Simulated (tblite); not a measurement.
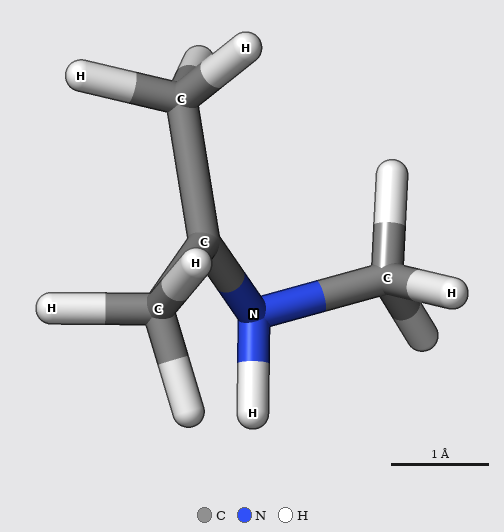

**Figure 1.** The starting structure (stick view, seen at a tilt).

## Run report: C4H10N, geometry relaxation (part 1 of 2)

- system: C4H10N, multiplicity 2
- method: GFN2-xTB geometry optimisation, gas phase (tblite 0.8.0)

It belongs to a series of runs on one base structure; here: X = H replaced by NHCH3.

## Log
```
step      E/eV     max force
  0    -449.09216    1.885
  1    -449.16928    0.766
  2    -449.19716    0.518
  3    -449.21564    0.368
  4    -449.22639    0.278
  5    -449.23281    0.270
  6    -449.23932    0.202
  7    -449.24302    0.136
  8    -449.24512    0.110
  9    -449.24665    0.104
 10    -449.24815    0.116
 11    -449.24941    0.090
 12    -449.25052    0.071
 13    -449.25170    0.077
 14    -449.25305    0.095
 15    -449.25421    0.089
 16    -449.25495    0.068
 17    -449.25550    0.063
 18    -449.25608    0.073
 19    -449.25677    0.084
 20    -449.25746    0.064
 21    -449.25818    0.080
 22    -449.25909    0.090
 23    -449.26034    0.108
 24    -449.26164    0.112
 25    -449.26255    0.069
 26    -449.26317    0.062
 27    -449.26381    0.065
 28    -449.26470    0.095
 29    -449.26573    0.096
 30    -449.26653    0.062
 31    -449.26703    0.052
 32    -449.26749    0.054
 33    -449.26813    0.083
 34    -449.26889    0.087
 35    -449.26954    0.066
 36    -449.27005    0.066
 37    -449.27052    0.059
 38    -449.27096    0.051
 39    -449.27133    0.045
 40    -449.27160    0.042
 41    -449.27187    0.041
 42    -449.27217    0.048
 43    -449.27245    0.043
 44    -449.27266    0.043
 45    -449.27284    0.041
 46    -449.27302    0.037
 47    -449.27322    0.031
 48    -449.27346    0.033
 49    -449.27374    0.042
 50    -449.27411    0.047
 51    -449.27463    0.060
 52    -449.27540    0.076
 53    -449.27619    0.078
 54    -449.27682    0.130
 55    -449.27768    0.067
 56    -449.27840    0.046
 57    -449.27862    0.049
 58    -449.27875    0.043
 59    -449.27912    0.038
 60    -449.27952    0.035
 61    -449.28002    0.039
 62    -449.28036    0.053
 63    -449.28071    0.064
 64    -449.28118    0.063
 65    -449.28162    0.043
 66    -449.28180    0.050
 67    -449.28213    0.037
 68    -449.28230    0.034
 69    -449.28264    0.030
 70    -449.28284    0.029
 71    -449.28313    0.040
 72    -449.28338    0.043
 73    -449.28377    0.042
 74    -449.28431    0.051
 75    -449.28513    0.070
 76    -449.28620    0.083
 77    -449.28757    0.082
 78    -449.28917    0.103
 79    -449.29079    0.112
 80    -449.29117    0.198
 81    -449.29329    0.093
 82    -449.29440    0.068
 83    -449.29597    0.086
 84    -449.29675    0.115
 85    -449.29832    0.151
 86    -449.29994    0.123
 87    -449.30227    0.138
 88    -449.30525    0.108
 89    -449.30195    0.338
 90    -449.30797    0.071
 91    -449.30927    0.069
 92    -449.30738    0.298
 93    -449.31119    0.038
 94    -449.31176    0.034
 95    -449.31218    0.101
 96    -449.31260    0.043
 97    -449.31281    0.027
 98    -449.31306    0.020
 99    -449.31309    0.011
100    -449.31311    0.010
```

## Trajectory as extended XYZ (Å, eV, eV/Å), 15 of the 101 frames kept, from step=0 to step=100
```
15
Properties=species:S:1:pos:R:3:forces:R:3 step=0 energy=-449.09216
C     1.9391    0.3773   -0.2759    0.0870   0.1690  -0.2780
N     0.9559   -0.7044   -0.3055   -1.5030   0.7030   0.8940
C    -0.3963   -0.2244    0.0002    1.2400  -0.5740  -0.4550
C    -1.1796   -0.7675    1.1423    0.5240  -0.5320   0.2040
C    -1.1192    0.6983   -0.9363    0.7310  -0.0880  -0.1800
H     1.7178    1.1265   -1.0507   -0.0570  -0.2950   0.2570
H     1.9587    0.8780    0.6982    0.0220   0.1220   0.0110
H     2.9355   -0.0167   -0.4704   -0.0050  -0.1280  -0.0690
H     1.2614   -1.4273    0.3711   -0.5160   0.4810  -0.4760
H    -1.9718   -1.4452    0.7981   -0.0470   0.0900   0.0740
H    -1.6438    0.0335    1.7217   -0.0640   0.0230  -0.1030
H    -0.5380   -1.3429    1.8331   -0.2140   0.2090  -0.2830
H    -1.2951    1.6700   -0.4547   -0.0870  -0.1240  -0.1020
H    -2.0817    0.2771   -1.2348   -0.0320   0.0250   0.1470
H    -0.5474    0.8756   -1.8582   -0.0800  -0.0820   0.3590
15
Properties=species:S:1:pos:R:3:forces:R:3 step=7 energy=-449.24302
C     1.9443    0.4005   -0.2677   -0.0650  -0.0380  -0.0280
N     0.9190   -0.6377   -0.2633   -0.0990  -0.0450   0.0730
C    -0.4001   -0.2540   -0.0179    0.0820  -0.0240   0.0050
C    -1.1657   -0.7929    1.1401    0.0200  -0.0040  -0.0490
C    -1.0898    0.6886   -0.9368    0.0240  -0.0150   0.0230
H     1.7041    1.1201   -1.0483    0.0440   0.0340   0.0400
H     1.9920    0.9216    0.6974    0.1070   0.0660  -0.0530
H     2.9116   -0.0521   -0.4851   -0.0460   0.0260   0.0000
H     1.1831   -1.4059    0.3430    0.0470   0.0060   0.0220
H    -1.9794   -1.4470    0.8100   -0.0220  -0.0780   0.0470
H    -1.6333    0.0271    1.6933   -0.0060  -0.0040   0.0560
H    -0.5266   -1.3507    1.8254   -0.0420   0.0120  -0.0690
H    -1.2879    1.6540   -0.4598    0.0340   0.0910   0.0040
H    -2.0617    0.2755   -1.2095   -0.0840   0.0090  -0.1070
H    -0.5142    0.8609   -1.8425    0.0050  -0.0360   0.0360
15
Properties=species:S:1:pos:R:3:forces:R:3 step=14 energy=-449.25305
C     1.9401    0.4050   -0.2696    0.0010   0.0260  -0.0220
N     0.9099   -0.6242   -0.2347   -0.0270  -0.0290  -0.0090
C    -0.4192   -0.2632   -0.0170    0.0930  -0.0160  -0.0090
C    -1.1797   -0.8049    1.1402    0.0360  -0.0290   0.0100
C    -1.0910    0.6898   -0.9367    0.0450   0.0060  -0.0320
H     1.7047    1.1299   -1.0452   -0.0260  -0.0080  -0.0540
H     2.0342    0.9481    0.6788    0.0030  -0.0020   0.0690
H     2.8963   -0.0615   -0.5001    0.0000  -0.0060  -0.0400
H     1.1862   -1.3988    0.3574   -0.0040   0.0480   0.0450
H    -1.9899   -1.4716    0.8288   -0.0490  -0.0120  -0.0150
H    -1.6370    0.0119    1.7056   -0.0530  -0.0080   0.0500
H    -0.5262   -1.3612    1.8090    0.0000  -0.0270   0.0370
H    -1.2700    1.6648   -0.4704    0.0030   0.0560   0.0270
H    -2.0648    0.2992   -1.2360   -0.0680  -0.0060  -0.0080
H    -0.4979    0.8447   -1.8320    0.0470   0.0060  -0.0500
15
Properties=species:S:1:pos:R:3:forces:R:3 step=21 energy=-449.25818
C     1.9356    0.4118   -0.2778    0.0200  -0.0080  -0.0310
N     0.9084   -0.6195   -0.2204   -0.0120  -0.0100   0.0380
C    -0.4243   -0.2646   -0.0136    0.0010  -0.0020   0.0310
C    -1.1854   -0.8180    1.1415   -0.0310  -0.0100   0.0250
C    -1.0813    0.6937   -0.9425    0.0100   0.0040   0.0200
H     1.6898    1.1290   -1.0571   -0.0470   0.0330   0.0110
H     2.0561    0.9510    0.6722   -0.0280   0.0090  -0.0260
H     2.8827   -0.0600   -0.5316    0.0450  -0.0170  -0.0180
H     1.1893   -1.3684    0.4008   -0.0060  -0.0100   0.0330
H    -1.9994   -1.4815    0.8313   -0.0050  -0.0290  -0.0740
H    -1.6529   -0.0193    1.7260    0.0050   0.0690  -0.0120
H    -0.5358   -1.3802    1.8106    0.0270  -0.0200  -0.0270
H    -1.2455    1.6749   -0.4794    0.0150   0.0180   0.0010
H    -2.0638    0.3231   -1.2463    0.0160  -0.0140   0.0190
H    -0.4779    0.8362   -1.8356   -0.0100  -0.0130   0.0100
15
Properties=species:S:1:pos:R:3:forces:R:3 step=29 energy=-449.26573
C     1.9277    0.4133   -0.3004    0.0120   0.0030   0.0220
N     0.9150   -0.6232   -0.1738    0.0060   0.0110  -0.0220
C    -0.4162   -0.2526    0.0141   -0.0790   0.0140   0.0010
C    -1.2017   -0.8353    1.1349   -0.0390   0.0050   0.0070
C    -1.0572    0.7014   -0.9311   -0.0200   0.0030   0.0040
H     1.6270    1.1243   -1.0667    0.0050  -0.0200  -0.0010
H     2.0795    0.9632    0.6385    0.0540   0.0210  -0.0240
H     2.8666   -0.0512   -0.5995    0.0110   0.0210   0.0090
H     1.1949   -1.3271    0.4992    0.0280  -0.0050  -0.0140
H    -2.0081   -1.4907    0.7839    0.0080   0.0230  -0.0140
H    -1.6750   -0.0463    1.7311    0.0030  -0.0310  -0.0150
H    -0.5587   -1.4198    1.7918   -0.0350  -0.0010   0.0170
H    -1.1951    1.7001   -0.4897    0.0210  -0.0720  -0.0390
H    -2.0505    0.3452   -1.2242    0.0800   0.0210   0.0480
H    -0.4525    0.8067   -1.8300   -0.0550   0.0080   0.0200
15
Properties=species:S:1:pos:R:3:forces:R:3 step=36 energy=-449.27005
C     1.9297    0.4199   -0.3113    0.0230   0.0110  -0.0150
N     0.9262   -0.6157   -0.1353    0.0090   0.0230   0.0240
C    -0.4091   -0.2474    0.0385   -0.0110   0.0260  -0.0080
C    -1.2238   -0.8496    1.1281    0.0140   0.0100  -0.0150
C    -1.0402    0.7010   -0.9186   -0.0280   0.0080  -0.0060
H     1.5874    1.1101   -1.0773    0.0460   0.0460  -0.0130
H     2.1307    0.9908    0.6060   -0.0370  -0.0030   0.0030
H     2.8602   -0.0391   -0.6421    0.0110  -0.0330  -0.0170
H     1.2168   -1.3023    0.5497    0.0030  -0.0160   0.0160
H    -2.0258   -1.4880    0.7371    0.0200   0.0150   0.0210
H    -1.7054   -0.0713    1.7319   -0.0030  -0.0260  -0.0250
H    -0.6013   -1.4520    1.7884   -0.0350  -0.0160  -0.0030
H    -1.1515    1.7104   -0.4997    0.0090  -0.0090   0.0120
H    -2.0419    0.3572   -1.1844   -0.0130   0.0010   0.0150
H    -0.4563    0.7840   -1.8330   -0.0070  -0.0370   0.0120
15
Properties=species:S:1:pos:R:3:forces:R:3 step=43 energy=-449.27245
C     1.9370    0.4269   -0.3220   -0.0030   0.0030  -0.0080
N     0.9340   -0.6026   -0.1110   -0.0190  -0.0070  -0.0060
C    -0.4045   -0.2394    0.0563    0.0180   0.0040   0.0070
C    -1.2361   -0.8596    1.1222    0.0100  -0.0070  -0.0040
C    -1.0359    0.6996   -0.9088   -0.0030   0.0000  -0.0030
H     1.5918    1.1166   -1.0878   -0.0120  -0.0030  -0.0130
H     2.1545    1.0071    0.5847    0.0130  -0.0050   0.0200
H     2.8566   -0.0428   -0.6703    0.0080  -0.0190   0.0310
H     1.2293   -1.2787    0.5830    0.0040   0.0170  -0.0010
H    -2.0343   -1.4863    0.7076   -0.0010  -0.0050  -0.0130
H    -1.7279   -0.0900    1.7275   -0.0010  -0.0040   0.0070
H    -0.6360   -1.4799    1.7859    0.0180   0.0070  -0.0090
H    -1.1219    1.7161   -0.5051    0.0020   0.0390  -0.0020
H    -2.0459    0.3679   -1.1513   -0.0410  -0.0100   0.0100
H    -0.4651    0.7531   -1.8329    0.0060  -0.0100  -0.0140
15
Properties=species:S:1:pos:R:3:forces:R:3 step=50 energy=-449.27411
C     1.9426    0.4292   -0.3278   -0.0010  -0.0090   0.0220
N     0.9338   -0.5920   -0.1023    0.0150  -0.0050   0.0100
C    -0.4028   -0.2210    0.0713    0.0370   0.0070   0.0280
C    -1.2404   -0.8673    1.1154    0.0070  -0.0010   0.0090
C    -1.0410    0.7036   -0.9026    0.0220  -0.0030  -0.0060
H     1.5983    1.1144   -1.0995    0.0320  -0.0260   0.0190
H     2.1709    1.0105    0.5764   -0.0210   0.0280  -0.0110
H     2.8594   -0.0556   -0.6651   -0.0260   0.0120  -0.0210
H     1.2361   -1.2524    0.6039   -0.0360  -0.0190  -0.0040
H    -2.0315   -1.4893    0.6797    0.0080  -0.0130   0.0000
H    -1.7409   -0.1106    1.7285   -0.0210   0.0000   0.0200
H    -0.6436   -1.4946    1.7749    0.0190  -0.0100  -0.0080
H    -1.1028    1.7323   -0.5243   -0.0040   0.0120  -0.0110
H    -2.0601    0.3775   -1.1147   -0.0090   0.0160  -0.0060
H    -0.4825    0.7232   -1.8358   -0.0210   0.0100  -0.0400
15
Properties=species:S:1:pos:R:3:forces:R:3 step=57 energy=-449.27862
C     1.9559    0.4300   -0.3361   -0.0120   0.0030  -0.0040
N     0.9344   -0.5558   -0.0418    0.0050   0.0230  -0.0030
C    -0.3932   -0.1450    0.1387   -0.0040  -0.0180   0.0110
C    -1.2519   -0.8941    1.0967   -0.0070  -0.0010  -0.0040
C    -1.0393    0.7221   -0.8884   -0.0030   0.0090  -0.0010
H     1.6067    1.0869   -1.1290   -0.0040  -0.0070  -0.0120
H     2.2200    1.0508    0.5323   -0.0130  -0.0130  -0.0170
H     2.8516   -0.0895   -0.6796   -0.0140   0.0190   0.0160
H     1.2308   -1.1855    0.6945   -0.0080  -0.0160  -0.0240
H    -2.0075   -1.5077    0.5897    0.0260   0.0100  -0.0140
H    -1.7966   -0.2018    1.7465   -0.0080  -0.0120   0.0060
H    -0.6565   -1.5533    1.7262    0.0010   0.0160   0.0180
H    -1.0242    1.7831   -0.6085    0.0160  -0.0110  -0.0050
H    -2.0850    0.4358   -1.0038    0.0120   0.0220  -0.0100
H    -0.5498    0.6321   -1.8594    0.0110  -0.0230   0.0420
```

The GFN2-xTB geometry optimisation behind this (15 atoms in its input) took 0.95 s (wall time) on one thread of Intel Xeon at 2.5 GHz, with a peak memory of 0.18 GiB. The host was shared, so the time is rough.
